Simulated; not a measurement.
## Run report: SnH₅ClF₂, nudged elastic band

The run: nudged elastic band of SnH₅ClF₂. Method and program: RKS revPBE-D4/def2-SVP.

It belongs to a series of runs on one base structure; here: band between the two ends. Figures and captions count atoms from 1; the log counts them from 0 in places.

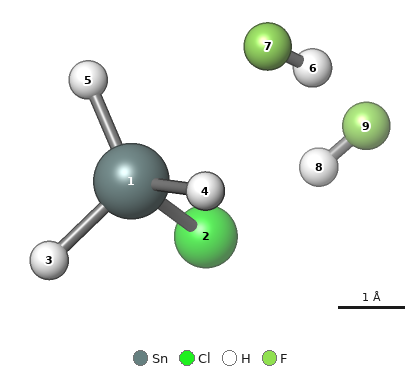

*The starting structure (ball-and-stick view, seen at a tilt; atoms are numbered from 1 in the order of the input). Sticks mark near contacts.*

Results in brief:

```tsv
quantity	value
outcome	converged
highest image above the start	0.525 eV
highest image above the end	0.273 eV
hardware	2 threads of Arm Neoverse V1, 24 GiB of memory available, shared host
wall time	93 s (CPU time 3 min)
peak memory	0.14 GiB
```

Notes:

Whether the highest image is a saddle point, and of what order, was not checked.

Input file:
```yaml
crystal:
  periodic: [false, false, false]
  atoms:
    - { symbol: Sn, position_ang: [-0.992941, -1.144193, -0.061047] }
    - { symbol: Cl, position_ang: [1.454437, -1.178079, -0.149584] }
    - { symbol: H, position_ang: [-1.271188, -2.85505, -0.002798] }
    - { symbol: H, position_ang: [-1.415666, -0.399431, 1.425214] }
    - { symbol: H, position_ang: [-1.544783, -0.476815, -1.540181] }
    - { symbol: H, position_ang: [0.402451, 1.89012, 0.003492] }
    - { symbol: F, position_ang: [-0.520365, 1.726782, -0.206377] }
    - { symbol: H, position_ang: [1.938274, 0.740473, 0.197106] }
    - { symbol: F, position_ang: [1.94968, 1.696293, 0.333977] }
basis:
  gaussian: { orbitals: def2-SVP }
hamiltonian:
  xc: revpbe
  dispersion: d4
neb:
  order_check: false
  images: 5
  f_tol: 0.05
  max_iterations: 60
  final_atoms:
    - { symbol: Sn, position_ang: [-1.31289736, -0.69030246, -0.19088969] }
    - { symbol: Cl, position_ang: [2.11528916, -1.0228637, 0.72784445] }
    - { symbol: H, position_ang: [-0.63512165, -2.07005143, -0.95193866] }
    - { symbol: H, position_ang: [-1.09495158, -0.49899932, 1.5009144] }
    - { symbol: H, position_ang: [-2.92425724, -0.33972085, -0.71193655] }
    - { symbol: H, position_ang: [0.75476651, 1.57868561, -0.28225232] }
    - { symbol: F, position_ang: [-0.35175199, 0.88807309, -1.02488637] }
    - { symbol: H, position_ang: [1.97981145, 0.29875366, 0.61088758] }
    - { symbol: F, position_ang: [1.4690117, 1.8565254, 0.32205918] }
  initial_path:
    images:
      - { positions_ang: [[-0.992941, -1.144193, -0.061047], [1.454437, -1.178079, -0.149584], [-1.271188, -2.85505, -0.002798], [-1.415666, -0.399431, 1.425214], [-1.544783, -0.476815, -1.540181], [0.402451, 1.89012, 0.003492], [-0.520365, 1.726782, -0.206377], [1.938274, 0.740473, 0.197106], [1.94968, 1.696293, 0.333977]] }
      - { positions_ang: [[-1.05712348, -1.06444717, -0.0590705], [1.47050788, -1.1067682, 0.16283071], [-1.08175528, -2.67756189, -0.29736132], [-1.41388494, -0.55274865, 1.49490243], [-1.86151496, -0.37645276, -1.31415185], [0.52283855, 1.79809861, -0.14403305], [-0.43505541, 1.52036086, -0.39721582], [1.94708878, 0.72698716, 0.30461879], [1.90879787, 1.73263205, 0.24928261]] }
      - { positions_ang: [[-1.12130596, -0.98470135, -0.057094], [1.48657876, -1.0354574, 0.47524542], [-0.89232256, -2.50007378, -0.59192464], [-1.41210387, -0.70606631, 1.56459085], [-2.17824692, -0.27609051, -1.08812269], [0.64322609, 1.70607721, -0.29155811], [-0.34974583, 1.31393971, -0.58805464], [1.95590357, 0.71350132, 0.41213158], [1.86791573, 1.7689711, 0.16458823]] }
      - { positions_ang: [[-1.18548844, -0.90495552, -0.0551175], [1.50264965, -0.96414659, 0.78766014], [-0.70288984, -2.32258568, -0.88648795], [-1.41032281, -0.85938396, 1.63427928], [-2.49497889, -0.17572827, -0.86209354], [0.76361364, 1.61405582, -0.43908316], [-0.26443624, 1.10751857, -0.77889346], [1.96471835, 0.70001548, 0.51964437], [1.8270336, 1.80531016, 0.07989384]] }
      - { positions_ang: [[-1.22795808, -0.8334045, -0.1003749], [1.70686282, -0.98371896, 0.76772157], [-0.68030044, -2.23840759, -0.90830486], [-1.30519907, -0.73925575, 1.58982432], [-2.63807167, -0.23039247, -0.81204121], [0.76066459, 1.60226575, -0.38680621], [-0.29354149, 1.03437008, -0.8608911], [1.96974938, 0.56626154, 0.55005877], [1.70769296, 1.8223819, 0.16061562]] }
      - { positions_ang: [[-1.27042772, -0.76185348, -0.1456323], [1.91107599, -1.00329133, 0.74778301], [-0.65771105, -2.15422951, -0.93012176], [-1.20007533, -0.61912753, 1.54536936], [-2.78116445, -0.28505666, -0.76198888], [0.75771555, 1.59047568, -0.33452927], [-0.32264674, 0.96122158, -0.94288873], [1.97478042, 0.4325076, 0.58047318], [1.58835233, 1.83945365, 0.2413374]] }
      - { positions_ang: [[-1.31289736, -0.69030246, -0.19088969], [2.11528916, -1.0228637, 0.72784445], [-0.63512165, -2.07005143, -0.95193866], [-1.09495158, -0.49899932, 1.5009144], [-2.92425724, -0.33972085, -0.71193655], [0.75476651, 1.57868561, -0.28225232], [-0.35175199, 0.88807309, -1.02488637], [1.97981145, 0.29875366, 0.61088758], [1.4690117, 1.8565254, 0.32205918]] }
```

Command:
```bash
dft run input.yaml --threads 2 --pin off --max-ram 3072MiB --backend cpu --events-out ev --progress --plain --runs-dir out
```

Output:
```
Engine: dft, aarch64-unknown-linux-gnu
Functional definition: revPBE
  parameter kappa = 1.245
  parameter beta = 0.06672455060314922
  exchange = pbe_x(kappa = kappa, mu = beta*pi^2/3)
  correlation = pbe_c(beta = beta)
1072 factors; their error is unknown
mean field evaluation 1: about -23855.9319 eV, gradient 4.2e1 eV
mean field evaluation 2: about -23851.9086 eV, gradient 6.8e1 eV
mean field evaluation 4: about -23858.8266 eV, gradient 2.0e0 eV
mean field evaluation 8: about -23858.8350 eV, gradient 3.4e-2 eV
mean field evaluation 16: about -23858.7967 eV, gradient 3.5e-5 eV
mean field -23858.79668366 eV, -876.7946060513 hartree, gradient 3.5e-5 eV, S^2 0.000000; 0 other end points of the search recorded, 0 dependent functions left out
the calculation of the forces begins
reference -23858.79673132 eV, -876.7946078026 hartree; 31, 31 occupied and 66, 66 virtual orbitals, 1072 factors
1072 factors; their error is unknown
mean field -23858.55057595 eV, -876.7855617598 hartree, gradient 3.8e-5 eV, S^2 0.000000; 0 other end points of the search recorded, 0 dependent functions left out
[... from here on the field's lines of each further geometry are left out, up to the last ...]
NEB iter   1: max|band force component| = 1.595e0 eV/Å  barrier→ = 0.8846 eV  barrier← = 0.6327 eV  Δτ_max = 0.2000 Å  (177 SCF iters)
NEB iter   2: max|band force component| = 1.091e0 eV/Å  barrier→ = 0.6432 eV  barrier← = 0.3913 eV  Δτ_max = 0.2000 Å  (153 SCF iters)
NEB iter   3: max|band force component| = 6.436e-1 eV/Å  barrier→ = 0.5771 eV  barrier← = 0.3252 eV  Δτ_max = 0.1061 Å  (137 SCF iters)
NEB iter   4: max|band force component| = 4.365e-1 eV/Å  barrier→ = 0.4982 eV  barrier← = 0.2463 eV  CI = image 3  Δτ_max = 0.1934 Å  (136 SCF iters)
NEB iter   5: max|band force component| = 5.426e-1 eV/Å  barrier→ = 0.5397 eV  barrier← = 0.2878 eV  CI = image 3  Δτ_max = 0.0696 Å  (136 SCF iters)
NEB iter   6: max|band force component| = 3.966e-1 eV/Å  barrier→ = 0.5317 eV  barrier← = 0.2797 eV  CI = image 3  Δτ_max = 0.0663 Å  (135 SCF iters)
NEB iter   7: max|band force component| = 3.295e-1 eV/Å  barrier→ = 0.5270 eV  barrier← = 0.2751 eV  CI = image 3  Δτ_max = 0.0344 Å  (136 SCF iters)
NEB iter   8: max|band force component| = 1.989e-1 eV/Å  barrier→ = 0.5258 eV  barrier← = 0.2739 eV  CI = image 3  Δτ_max = 0.0389 Å  (137 SCF iters)
NEB iter   9: max|band force component| = 8.168e-2 eV/Å  barrier→ = 0.5251 eV  barrier← = 0.2731 eV  CI = image 3  Δτ_max = 0.0372 Å  (136 SCF iters)
NEB iter  10: max|band force component| = 5.411e-2 eV/Å  barrier→ = 0.5249 eV  barrier← = 0.2729 eV  CI = image 3  Δτ_max = 0.0117 Å  (137 SCF iters)
the calculation of the forces begins
reference -23858.53855344 eV, -876.7851199406 hartree; 31, 31 occupied and 66, 66 virtual orbitals, 1072 factors
1072 factors; their error is unknown
mean field evaluation 544: about -23858.2185 eV, gradient 1.2e-3 eV
mean field -23858.21850944 eV, -876.7733585406 hartree, gradient 9.2e-6 eV, S^2 0.000000; 1 other end points of the search recorded, 0 dependent functions left out
the calculation of the forces begins
reference -23858.21855729 eV, -876.7733602991 hartree; 31, 31 occupied and 66, 66 virtual orbitals, 1072 factors
NEB iter  11: max|band force component| = 1.814e-2 eV/Å  barrier→ = 0.5248 eV  barrier← = 0.2728 eV  CI = image 3  Δτ_max = 0.0000 Å  (256 SCF iters)
```

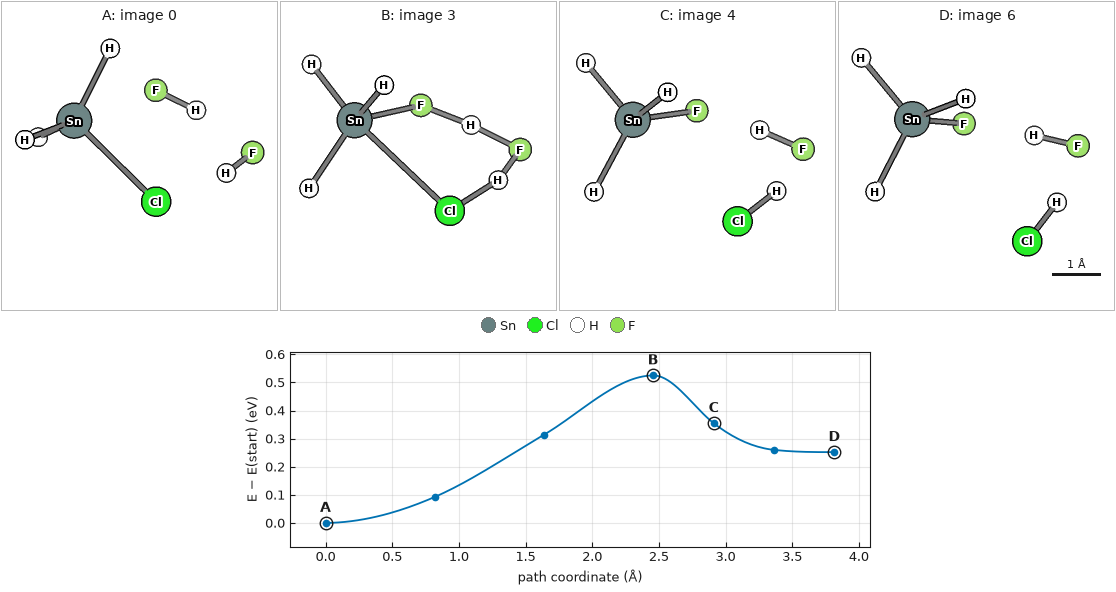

*Images of the last band (counted from 0; ball-and-stick, seen at a tilt) above the energy along the path; the line is a cubic interpolation that uses the forces.*

The highest image is number 3, 0.525 eV above the start and 0.273 eV above the end (the climbing image); the end lies 0.252 eV above the start. The path is 3.82 Å long. The band converged in 11 iterations.

```
Total energy: -23858.69118038 eV, -876.7907288774 hartree
Atom 0 at    -1.104140    -0.809182    -0.063710 Å, force    -0.005975    -0.000315    -0.000986 eV/Å
Atom 1 at     1.588107    -0.913250     0.670196 Å, force     0.004572    -0.004887     0.000393 eV/Å
Atom 2 at    -0.639979    -2.284921    -0.826139 Å, force    -0.000518     0.004710     0.003710 eV/Å
Atom 3 at    -1.408833    -0.735307     1.628671 Å, force     0.003056    -0.001145    -0.001427 eV/Å
Atom 4 at    -2.483682    -0.190914    -0.929558 Å, force     0.001809    -0.003107     0.002846 eV/Å
Atom 5 at     0.715496     1.490672    -0.342452 Å, force    -0.011752     0.003715    -0.007703 eV/Å
Atom 6 at    -0.277333     1.097459    -0.737724 Å, force     0.013511     0.002535    -0.001867 eV/Å
Atom 7 at     1.859381     0.626410     0.452856 Å, force    -0.009004     0.000864    -0.002916 eV/Å
Atom 8 at     1.750882     1.719132     0.147662 Å, force     0.004300    -0.002370     0.007949 eV/Å
Dipole moment:    -0.427131    -0.140540    -0.021582 e Å
this run last wrote the band of iteration 11 to [file]
```

The last band as extended XYZ (Å, eV, eV/Å):
```
9
Properties=species:S:1:pos:R:3:forces:R:3 image=0 energy=-23859.21590
Sn   -0.9929   -1.1442   -0.0610   -0.0080   0.0021   0.0035
Cl    1.4544   -1.1781   -0.1496    0.0077  -0.0030  -0.0031
H    -1.2712   -2.8550   -0.0028    0.0006   0.0001   0.0019
H    -1.4157   -0.3994    1.4252    0.0020   0.0014  -0.0030
H    -1.5448   -0.4768   -1.5402    0.0003  -0.0023  -0.0008
H     0.4025    1.8901    0.0035    0.0006  -0.0007   0.0000
F    -0.5204    1.7268   -0.2064   -0.0009   0.0031  -0.0012
H     1.9383    0.7405    0.1971    0.0017  -0.0017  -0.0076
F     1.9497    1.6963    0.3340   -0.0041   0.0009   0.0102
9
Properties=species:S:1:pos:R:3:forces:R:3 image=1 energy=-23859.12328
Sn   -1.0449   -1.1112   -0.0105   -0.0061  -0.0317  -0.0030
Cl    1.4158   -1.0809    0.0887    0.0009  -0.0215  -0.0869
H    -1.1306   -2.8183   -0.2861   -0.0598  -0.0538   0.0817
H    -1.5060   -0.6518    1.5818    0.0026   0.0260  -0.0196
H    -1.8284   -0.2921   -1.2983    0.0879  -0.0376  -0.0604
H     0.5169    1.8033   -0.2296   -0.0294   0.0531   0.0311
F    -0.3827    1.5680   -0.4838   -0.0095   0.0643   0.0569
H     1.9715    0.8075    0.3255    0.0050  -0.0056  -0.0184
F     1.9883    1.7755    0.3121    0.0084   0.0067   0.0187
9
Properties=species:S:1:pos:R:3:forces:R:3 image=2 energy=-23858.90199
Sn   -1.0554   -0.9848   -0.0068    0.0085  -0.0671   0.0137
Cl    1.4417   -1.0021    0.3986   -0.0452  -0.0349  -0.1036
H    -0.8974   -2.6029   -0.5960   -0.0898  -0.1107   0.0840
H    -1.4996   -0.7688    1.6434   -0.0272  -0.0147  -0.0029
H    -2.1639   -0.1847   -1.0700    0.1232   0.0026  -0.0438
H     0.5927    1.6305   -0.3562   -0.0538   0.0499  -0.0085
F    -0.2939    1.3347   -0.6652    0.0059   0.0908   0.0336
H     1.9490    0.8025    0.4083    0.0268   0.0691  -0.0178
F     1.9267    1.7756    0.2437    0.0517   0.0149   0.0453
9
Properties=species:S:1:pos:R:3:forces:R:3 image=3 energy=-23858.69113
Sn   -1.1041   -0.8092   -0.0637   -0.0060  -0.0003  -0.0010
Cl    1.5881   -0.9133    0.6702    0.0046  -0.0049   0.0004
H    -0.6400   -2.2849   -0.8261   -0.0005   0.0047   0.0037
H    -1.4088   -0.7353    1.6287    0.0031  -0.0011  -0.0014
H    -2.4837   -0.1909   -0.9296    0.0018  -0.0031   0.0028
H     0.7155    1.4907   -0.3425   -0.0118   0.0037  -0.0077
F    -0.2773    1.0975   -0.7377    0.0135   0.0025  -0.0019
H     1.8594    0.6264    0.4529   -0.0090   0.0009  -0.0029
F     1.7509    1.7191    0.1477    0.0043  -0.0024   0.0079
9
Properties=species:S:1:pos:R:3:forces:R:3 image=4 energy=-23858.86092
Sn   -1.2259   -0.7623   -0.1126   -0.1135   0.0480  -0.0507
Cl    1.7617   -0.9107    0.7086    0.1428   0.0045   0.0601
H    -0.6023   -2.1826   -0.8587    0.0421   0.0819  -0.0132
H    -1.3522   -0.7192    1.6024    0.0322   0.0357  -0.0315
H    -2.6840   -0.2639   -0.8911   -0.1688  -0.0613   0.0056
H     0.8285    1.5774   -0.2979    0.1076   0.0898   0.0277
F    -0.3358    0.9792   -0.7520   -0.0339  -0.1191  -0.0218
H     1.9033    0.4418    0.4903    0.0321  -0.1685   0.0506
F     1.7066    1.8403    0.1106   -0.0407   0.0889  -0.0268
9
Properties=species:S:1:pos:R:3:forces:R:3 image=5 energy=-23858.95598
Sn   -1.3284   -0.7258   -0.1627   -0.0188   0.0077  -0.0084
Cl    1.9798   -0.9780    0.7871    0.0325  -0.0113   0.0193
H    -0.5848   -2.0638   -0.9379    0.0025   0.0188  -0.0101
H    -1.2690   -0.6397    1.5518    0.0096   0.0153  -0.0121
H    -2.8926   -0.3615   -0.8042   -0.0260  -0.0155   0.0107
H     0.8323    1.6089   -0.2960   -0.0015   0.0005  -0.0027
F    -0.3862    0.9380   -0.8395   -0.0047  -0.0086  -0.0122
H     1.9911    0.3401    0.5532    0.0106  -0.0155   0.0113
F     1.6577    1.8819    0.1479   -0.0041   0.0085   0.0043
9
Properties=species:S:1:pos:R:3:forces:R:3 image=6 energy=-23858.96398
Sn   -1.3129   -0.6903   -0.1909    0.0033  -0.0006   0.0006
Cl    2.1153   -1.0229    0.7278   -0.0009   0.0048   0.0001
H    -0.6351   -2.0701   -0.9519   -0.0023   0.0024   0.0023
H    -1.0950   -0.4990    1.5009    0.0003  -0.0012  -0.0029
H    -2.9243   -0.3397   -0.7119    0.0003  -0.0001  -0.0002
H     0.7548    1.5787   -0.2823    0.0201   0.0075   0.0171
F    -0.3518    0.8881   -1.0249   -0.0018  -0.0012  -0.0013
H     1.9798    0.2988    0.6109    0.0006  -0.0059  -0.0005
F     1.4690    1.8565    0.3221   -0.0196  -0.0057  -0.0154
```
